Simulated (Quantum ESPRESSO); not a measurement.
# Gap and tunnelling decay at a withheld lattice constant: MgO, rock salt type

Method. Quantum ESPRESSO 7.5 (pw.x, pwcond.x with ikind = 0), PBE, GBRV ultrasoft, cubic crystals. κ is the slowest decay along [001] at mid-gap among three points across the current.

| a (Å) | gap on the mesh (eV) | κ (1/Å) |
| --- | --- | --- |
| 4.004 | 6.394 | 0.409 |
| 4.132 | 5.349 | 0.362 |
| 4.388 | 3.662 | 0.278 |
| 4.516 | 2.985 | 0.239 |

One more run was made and is withheld. What are gap and κ at a = 4.260 Å?

By hand: A line through the rows at 4.132 and 4.388 Å gives a gap of 5.349 + 0.500 × (3.662 − 5.349) = 4.51 eV and κ = 0.320 1/Å. The two-band model κ = 0.5123 √(m* E_g/4) needs m* = 0.373 at 4.132 Å; with that mass and the new gap, κ = 0.332 1/Å.

**The withheld run.** The gap is 4.445 eV and κ = 0.318 1/Å. The line misses the gap by +0.060 eV and κ by +0.6 %; the two-band estimate misses κ by +4.5 %.

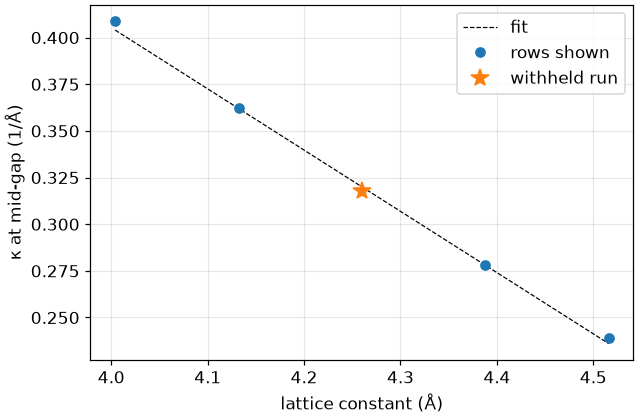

The rows shown, the fit and the withheld run.

Caveats: The structure type is imposed. Local and semilocal gaps and decay constants are too small; no spin-orbit coupling. For an indirect gap m* is a fitting number alone.

Wall times in the study that this comes from, which may hold more runs than are used here (PBE, MgO, 4 atoms), all on 4 MPI ranks of Intel Xeon Platinum 8488C (Sapphire Rapids), shared host:

| program | run | k-mesh | cutoff | runs | wall time |
| --- | --- | --- | --- | --- | --- |
| Quantum ESPRESSO's pw.x | SCF | 8×8×6 | 40 Ry | 5 | 6.5 to 10 s each |
| Quantum ESPRESSO's pwcond.x | complex bands | – | – | 5 | 37 to 47 s each |

Each time is that of one step. Some steps read the files of earlier runs, which need not all be listed here.
